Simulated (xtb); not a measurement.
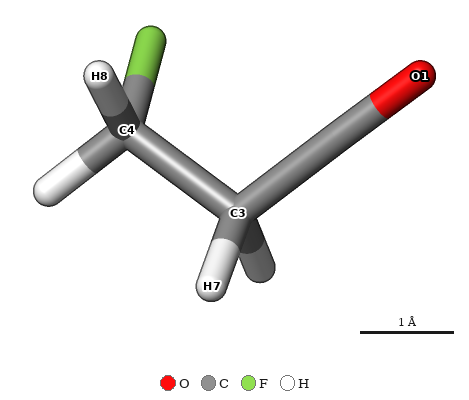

Figure 1. The input geometry (stick view, seen at an oblique angle; atoms are numbered from 1 in the order of the input). Bond lengths as drawn: C–C 1.44 to 1.51 Å, C–F 1.39 Å, C–H 1.11 to 1.13 Å and C–O 1.13 Å.

# Run report: C$_{3}$H$_{4}$FO (charge +2), geometry relaxation (part 1 of 5)

- system: C$_{3}$H$_{4}$FO, charge +2, multiplicity 2
- method: GFN2-xTB, ddCOSMO solvent dioxane (xtb 6.7.1)

The geometry comes from this level: RDKit embedding + MMFF94.

## What the program printed
```
* xtb version 6.7.1
   ID    Z sym.   atoms
    1    8 O      1
    2    6 C      2-4
    3    9 F      5
    4    1 H      6-9

           -------------------------------------------------
          |                Calculation Setup                |
           -------------------------------------------------

          program call               : xtb mol.xyz --cosmo dioxane -c 2 -u 1 --json --iterations 30 -o tight
          coordinate file            : mol.xyz
          omp threads                :                     1

           -------------------------------------------------
          |                 G F N 2 - x T B                 |
           -------------------------------------------------

      * Hamiltonian:
        H0-scaling (s, p, d)           1.850000    2.230000    2.230000
        zeta-weighting                 0.500000
      * Dispersion:
        s8                             2.700000
        a1                             0.520000
        a2                             5.000000
        s9                             5.000000
      * Repulsion:
        kExp                           1.500000    1.000000
        rExp                           1.000000
      * Coulomb:
        alpha                          2.000000
        third order                    shell-resolved
        anisotropic                    true
        a3                             3.000000
        a5                             4.000000
        cn-shift                       1.200000
        cn-exp                         4.000000
        max-rad                        5.000000

      * Solvation model:               COSMO
        Solvent                        dioxane
        Parameter file                 internal GFN2-xTB/ALPB+COSMO
        Dielectric constant                2.2099E+00
        Reference state                gsolv [1 M gas/solution]
        Free energy shift                  0.0000E+00 Eh       0.0000E+00 kcal/mol
        Temperature                        2.9815E+02 K
        Density                            1.0300E+00 kg/L
        Solvent mass                       8.8110E+01 g/mol
        vdW Radii scaling                  1.0000E+00
        Surface tension                    1.0000E-05 Eh       1.5569E+01 dyn/cm
        Grid points                               230 per atom

          ...................................................
          :                      SETUP                      :
          :.................................................:
          :  # basis functions                  24          :
          :  # atomic orbitals                  24          :
          :  # shells                           14          :
          :  # electrons                        27          :
          :  max. iterations                    30          :
          :  Hamiltonian                  GFN2-xTB          :
          :  restarted?                      false          :
          :  GBSA solvation                   true          :
          :  PC potential                    false          :
          :  electronic temp.          300.0000000     K    :
          :  accuracy                    1.0000000          :
          :  -> integral cutoff          0.2500000E+02      :
          :  -> integral neglect         0.1000000E-07      :
          :  -> SCF convergence          0.1000000E-05 Eh   :
          :  -> wf. convergence          0.1000000E-03 e    :
          :  Broyden damping             0.4000000          :
          :  net charge                          2          :
          :  unpaired electrons                  1          :
          ...................................................

 iter      E             dE          RMSdq      gap      omega  full diag
   1    -16.3095434 -0.163095E+02  0.549E+00    5.27       0.0  T
   2    -16.3317396 -0.221962E-01  0.312E+00    4.54       1.0  T
   3    -16.3226703  0.906924E-02  0.149E+00    4.47       1.0  T
   4    -16.3339137 -0.112434E-01  0.140E-01    4.44       1.0  T
   5    -16.3331580  0.755649E-03  0.867E-02    4.48       1.0  T
   6    -16.3336337 -0.475651E-03  0.456E-02    4.47       1.0  T
   7    -16.3334899  0.143768E-03  0.914E-03    4.47       3.6  T
   8    -16.3335015 -0.115877E-04  0.417E-03    4.47       8.0  T
   9    -16.3334774  0.240899E-04  0.117E-03    4.47      28.6  T
  10    -16.3334811 -0.368287E-05  0.421E-04    4.47      79.3  T
  11    -16.3334809  0.181307E-06  0.745E-05    4.47     447.5  T
  12    -16.3334807  0.183852E-06  0.245E-05    4.47    1360.1  T

   *** convergence criteria satisfied after 12 iterations ***

         #    Occupation            Energy/Eh            Energy/eV
      -------------------------------------------------------------
         1        2.0000           -1.0889937             -29.6330
       ...           ...                  ...                  ...
         8        2.0000           -0.8319926             -22.6397
         9        2.0000           -0.8222996             -22.3759
        10        2.0000           -0.8091288             -22.0175
        11        2.0000           -0.7803823             -21.2353
        12        2.0000           -0.7473571             -20.3366
        13        2.0000           -0.7364725             -20.0404
        14        1.0000           -0.7125310             -19.3890 (HOMO)
        15                         -0.5481409             -14.9157 (LUMO)
        16                         -0.5404737             -14.7070
        17                         -0.2608328              -7.0976
        18                         -0.1882449              -5.1224
        19                         -0.1626744              -4.4266
       ...                                ...                  ...
        24                          0.7774270              21.1549
      -------------------------------------------------------------
                  HL-Gap            0.1643901 Eh            4.4733 eV
             Fermi-level           -0.6774188 Eh          -18.4335 eV

 SCC (total)                   0 d,  0 h,  0 min,  0.055 sec
 SCC setup                      ...        0 min,  0.000 sec (  0.844%)
 Dispersion                     ...        0 min,  0.000 sec (  0.060%)
 classical contributions        ...        0 min,  0.000 sec (  0.009%)
 integral evaluation            ...        0 min,  0.000 sec (  0.617%)
 iterations                     ...        0 min,  0.049 sec ( 89.600%)
 molecular gradient             ...        0 min,  0.004 sec (  6.435%)
 printout                       ...        0 min,  0.001 sec (  2.414%)

         :::::::::::::::::::::::::::::::::::::::::::::::::::::
         ::                     SUMMARY                     ::
         :::::::::::::::::::::::::::::::::::::::::::::::::::::
         :: total energy             -16.164917477794 Eh    ::
         :: w/o Gsasa/hb/shift       -16.158074681559 Eh    ::
         :: gradient norm              0.111385897170 Eh/a0 ::
         :: HOMO-LUMO gap              4.473282030447 eV    ::
         ::.................................................::
         :: SCC energy               -16.333479272672 Eh    ::
         :: -> isotropic ES            0.485831772884 Eh    ::
         :: -> anisotropic ES         -0.031255809041 Eh    ::
         :: -> anisotropic XC          0.005731951348 Eh    ::
         :: -> dispersion             -0.002553519759 Eh    ::
         :: -> Gsolv                  -0.229986766066 Eh    ::
         ::    -> Gelec               -0.223143969830 Eh    ::
         ::    -> Gsasa               -0.006842796235 Eh    ::
         ::    -> Ghb                  0.000000000000 Eh    ::
         ::    -> Gshift               0.000000000000 Eh    ::
         :: repulsion energy           0.168561794878 Eh    ::
         :: add. restraining           0.000000000000 Eh    ::
         :: total charge               2.000000000036 e     ::
         :::::::::::::::::::::::::::::::::::::::::::::::::::::

      -----------------------------------------------------------
     |                   =====================                   |
     |                        A N C O P T                        |
     |                   =====================                   |
     |               Approximate Normal Coordinate               |
     |                Rational Function Optimizer                |
      -----------------------------------------------------------

          ...................................................
          :                      SETUP                      :
          :.................................................:
          :   optimization level             tight          :
          :   max. optcycles                   200          :
          :   ANC micro-cycles                  20          :
          :   degrees of freedom                21          :
          :.................................................:
          :   RF solver                   davidson          :
          :   write xtbopt.log                true          :
          :   linear?                        false          :
          :   energy convergence         0.1000000E-05 Eh   :
          :   grad. convergence          0.8000000E-03 Eh/α :
          :   maximum RF displ.          1.0000000          :
          :   Hlow (freq-cutoff)         0.1000000E-01      :
          :   Hmax (freq-cutoff)         5.0000000          :
          :   S6 in model hess.         20.0000000          :
          ...................................................

generating ANC from exact Hessian ...
Using Lindh-Hessian (1995)
 Shifting diagonal of input Hessian by    3.8368628298789077E-003
 Lowest  eigenvalues of input Hessian
    0.000000    0.000000    0.000000    0.000000    0.000000    0.000000
    0.010000    0.016693    0.031267    0.041721    0.054647    0.071778
    0.078658    0.101049    0.106676    0.139547    0.145008    0.160897
 Highest eigenvalues
    0.981342    0.989405    1.093986    1.213658    1.432810    2.620877

........................................................................
.............................. CYCLE    1 ..............................
........................................................................

 iter      E             dE          RMSdq      gap      omega  full diag
   1    -16.3334807 -0.163335E+02  0.863E-06    4.47       0.0  T
   2    -16.3334807 -0.304566E-07  0.592E-06    4.47    5629.5  T
   3    -16.3334807  0.189217E-07  0.372E-06    4.47    8963.8  T
     SCC iter.                  ...        0 min,  0.008 sec
     gradient                   ...        0 min,  0.004 sec
 * total energy  :   -16.1649175 Eh     change        0.1154448E-07 Eh
   gradient norm :     0.1113859 Eh/α   predicted     0.0000000E+00 (-100.00%)
   displ. norm   :     0.3544442 α      lambda       -0.1641637E-01
   maximum displ.:     0.2281111 α      in ANC's #5, #2, #3, ...

........................................................................
.............................. CYCLE    2 ..............................
........................................................................

 iter      E             dE          RMSdq      gap      omega  full diag
   1    -16.3648747 -0.163649E+02  0.665E-01    4.63       0.0  T
   2    -16.3642837  0.591001E-03  0.396E-01    4.66       1.0  T
   3    -16.3649544 -0.670755E-03  0.187E-01    4.62       1.0  T
   4    -16.3645164  0.438020E-03  0.215E-02    4.65       1.5  T
   5    -16.3646361 -0.119705E-03  0.922E-03    4.65       3.6  T
   6    -16.3646116  0.244917E-04  0.395E-03    4.65       8.4  T
   7    -16.3646177 -0.602872E-05  0.122E-03    4.65      27.3  T
   8    -16.3646130  0.467009E-05  0.423E-04    4.65      78.9  T
   9    -16.3646135 -0.471831E-06  0.141E-04    4.65     236.9  T
  10    -16.3646137 -0.256860E-06  0.258E-05    4.65    1292.3  T
     SCC iter.                  ...        0 min,  0.037 sec
     gradient                   ...        0 min,  0.003 sec
 * total energy  :   -16.1755703 Eh     change       -0.1065278E-01 Eh
   gradient norm :     0.0491628 Eh/α   predicted    -0.9239381E-02 ( -13.27%)
   displ. norm   :     0.4777646 α      lambda       -0.7514474E-02
   maximum displ.:     0.3214643 α      in ANC's #2, #1, #5, ...

........................................................................
.............................. CYCLE    3 ..............................
........................................................................

 iter      E             dE          RMSdq      gap      omega  full diag
   1    -16.3620048 -0.163620E+02  0.100E+00    4.20       0.0  T
   2    -16.3636797 -0.167493E-02  0.598E-01    4.29       1.0  T
   3    -16.3629019  0.777788E-03  0.126E-01    4.31       1.0  T
   4    -16.3637350 -0.833100E-03  0.217E-02    4.31       1.5  T
   5    -16.3635941  0.140876E-03  0.963E-03    4.31       3.5  T
   6    -16.3635955 -0.135054E-05  0.554E-03    4.31       6.0  T
   7    -16.3635772  0.183186E-04  0.189E-03    4.31      17.7  T
   8    -16.3635865 -0.932096E-05  0.291E-04    4.31     114.6  T
   9    -16.3635861  0.400695E-06  0.121E-04    4.31     275.5  T
  10    -16.3635862 -0.776652E-07  0.193E-05    4.31    1730.9  T
     SCC iter.                  ...        0 min,  0.038 sec
     gradient                   ...        0 min,  0.003 sec
 * total energy  :   -16.1781038 Eh     change       -0.2533510E-02 Eh
   gradient norm :     0.0314506 Eh/α   predicted    -0.4614856E-02 (  82.15%)
   displ. norm   :     0.3667479 α      lambda       -0.6108376E-02
   maximum displ.:     0.2388139 α      in ANC's #1, #3, #2, ...

........................................................................
.............................. CYCLE    4 ..............................
........................................................................

 iter      E             dE          RMSdq      gap      omega  full diag
   1    -16.3717279 -0.163717E+02  0.789E-01    4.19       0.0  T
   2    -16.3714096  0.318348E-03  0.477E-01    4.26       1.0  T
   3    -16.3717453 -0.335658E-03  0.153E-01    4.23       1.0  T
   4    -16.3715289  0.216338E-03  0.204E-02    4.26       1.6  T
   5    -16.3715745 -0.455731E-04  0.121E-02    4.26       2.8  T
   6    -16.3715527  0.217962E-04  0.367E-03    4.26       9.1  T
   7    -16.3715601 -0.743149E-05  0.129E-03    4.26      25.8  T
   8    -16.3715570  0.312814E-05  0.385E-04    4.26      86.7  T
   9    -16.3715586 -0.156899E-05  0.138E-04    4.26     241.6  T
  10    -16.3715585  0.277684E-07  0.229E-05    4.26    1453.1  T
  11    -16.3715585 -0.821062E-08  0.638E-06    4.26    5224.1  T
     SCC iter.                  ...        0 min,  0.039 sec
     gradient                   ...        0 min,  0.003 sec
 * total energy  :   -16.1790067 Eh     change       -0.9029212E-03 Eh
   gradient norm :     0.0330917 Eh/α   predicted    -0.3464986E-02 ( 283.75%)
   displ. norm   :     0.1353201 α      lambda       -0.2382128E-02
   maximum displ.:     0.0821637 α      in ANC's #5, #3, #8, ...

........................................................................
.............................. CYCLE    5 ..............................
........................................................................
```

Run time: the xtb run behind this (9 atoms in its input) needed 1.2 s (wall time) on one thread of Arm Neoverse V2. The host was shared with other jobs, which can slow a run.
